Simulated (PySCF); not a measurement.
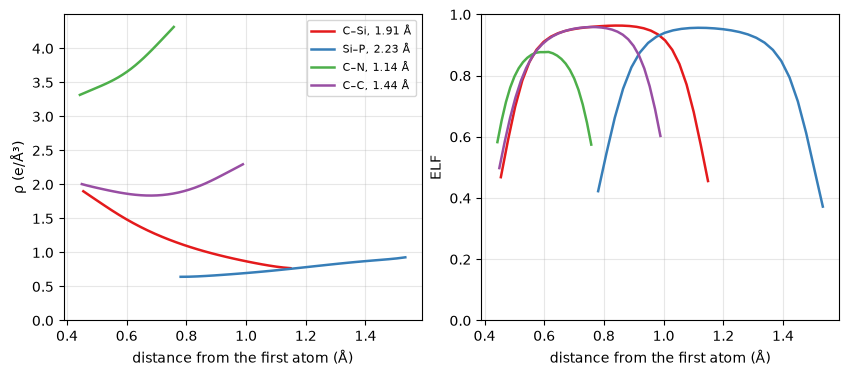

Figure 1: C$_{4}$H$_{12}$NPSi$_{2}$. Electron density and electron localisation function along straight lines between neighbouring atoms. The curves leave out the atomic cores.

Geometry: GFN2-xTB.

These are results of PBE0/pcSseg-1, SCF density, gas phase, non-relativistic (PySCF 2.14.0), not measurements.

```xyz
20

C    -2.0752   -1.1439    1.0284
C    -1.2045   -0.4946   -0.0410
C    -1.6567    0.9493   -0.3079
C    -2.9909    0.9844   -0.8458
N    -4.0517    0.9843   -1.2732
Si    0.6489   -0.5460    0.4365
P     1.7477    0.6467   -1.1020
Si    3.8695    0.2524   -0.5383
H    -3.1233   -1.1361    0.7314
H    -1.7730   -2.1757    1.1883
H    -1.9849   -0.6145    1.9753
H    -1.3343   -1.0566   -0.9733
H    -0.9847    1.4239   -1.0328
H    -1.6391    1.5319    0.6185
H     0.8186   -0.0161    1.7976
H     1.1232   -1.9314    0.4109
H     1.6550    1.8494   -0.4314
H     4.0906    0.3168    0.9083
H     4.6725    1.2715   -1.2116
H     4.1871   -1.0852   -1.0307
```

Compare the contacts.

C–Si (1.91 Å): the density is about 0.91 e/Å³ at the midpoint; the ELF peaks at about 0.95 between the atoms (localised, covalent bonding).
Si–P (2.23 Å): ρ at the midpoint is about 0.74 e/Å³; the ELF peaks at about 0.95 between the atoms (localised, covalent bonding).
C–N (1.14 Å): ρ at the midpoint is about 3.6 e/Å³; the ELF peaks at about 0.90 between the atoms (a multiple bond).
C–C (1.44 Å): ρ at the midpoint is about 1.8 e/Å³; the ELF peaks at about 0.95 between the atoms: localised, covalent bonding.

The PBE0/pcSseg-1 NMR shielding run behind this (20 atoms in its input) took 97 s (wall time) on one thread of Arm Neoverse N1, with a peak memory of 0.98 GiB. The host was shared, so the time is rough.
